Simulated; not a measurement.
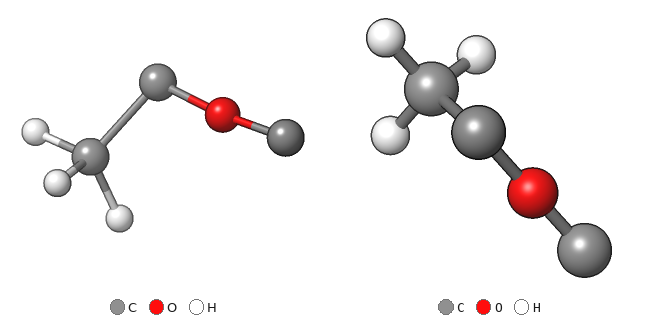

Both panels show the same species.

The species has charge −1 and is a spin singlet. The computed structure is the end point of a PBE-D4/def2-SVPD optimisation. No frequency run is at hand to confirm it as a minimum.

What does the picture show?

It has 7 atoms: 3 carbon, 3 hydrogen and 1 oxygen (C3H3O(-)). The point group is Cs. Coordination: 1 C bent; 1 O linear; 1 C tetrahedral.

Timing: a run of the calculation behind this (7 atoms in its input) took 11 s of wall time on 2 threads of Arm Neoverse V1. The host was shared, so the time is rough. The program was a development build.
